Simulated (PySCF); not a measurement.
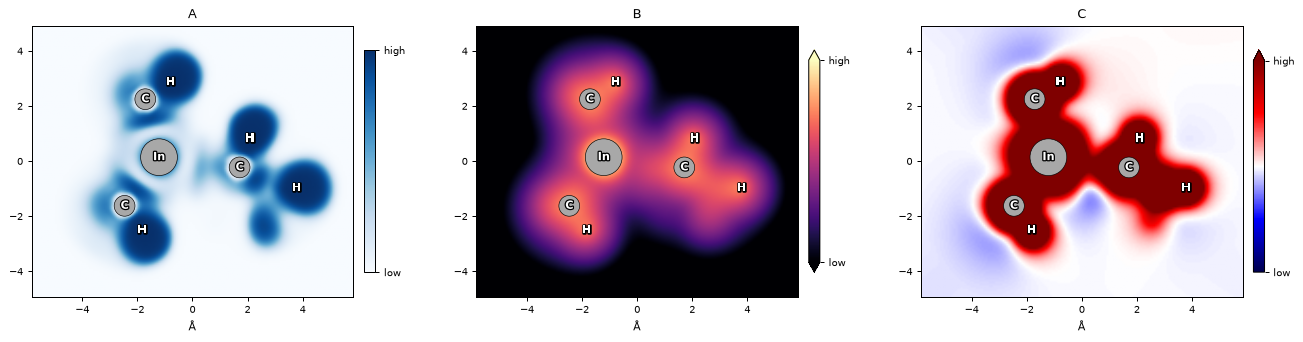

C₇H₁₈InNO (InMe2(dmap)): 3 fields on the plane of atoms In1, C6 and H7, with unlabelled colour scales. Grey discs cover the atomic cores.

Geometry: PBE0-D3(BJ)/def2-SVP; core potentials replace the inner electrons of In.

The calculation used PySCF, PBE0/def2-SVPD, SCF density, gas phase, scalar-relativistic core potentials on the heavy atoms.

**Which field does each panel show? The fields are: electron density, electron localisation function and electrostatic potential.**

Panel A: electron localisation function. Panel B: electron density. Panel C: electrostatic potential (strongly positive close to the atoms, with negative regions outside electron-rich atoms).

Run time: the TDDFT PBE0/def2-SVPD run behind this (28 atoms in its input) took 3.3 min of wall time on 2 threads of Intel Xeon Platinum 8259CL, with a peak memory of 2.5 GiB. The host was shared with other jobs.
